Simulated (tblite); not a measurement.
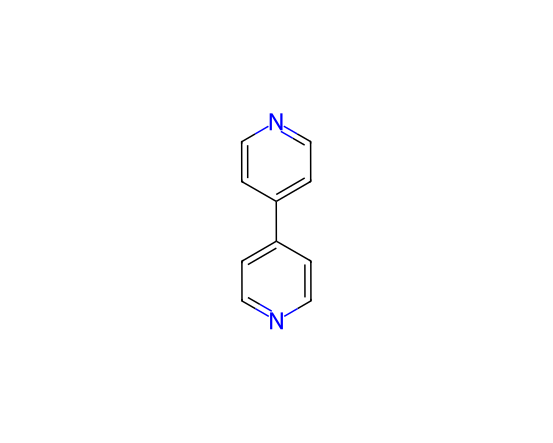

(Drawn from a calculation with tblite.)

A structural formula.

Question: Give its SMILES.

Answer: c1cc(-c2ccncc2)ccn1

Question: What is the molecular formula?

Answer: C10H8N2.

Question: An optimisation with GFN2-xTB gave a structure of which point group?

Answer: D2. Other conformers may differ.

The GFN2-xTB harmonic vibrations run behind this (20 atoms in its input) needed 0.81 s on 2 threads of Intel Xeon Platinum 8488C, with a peak memory of 0.18 GiB. The host was shared, so the time is rough.
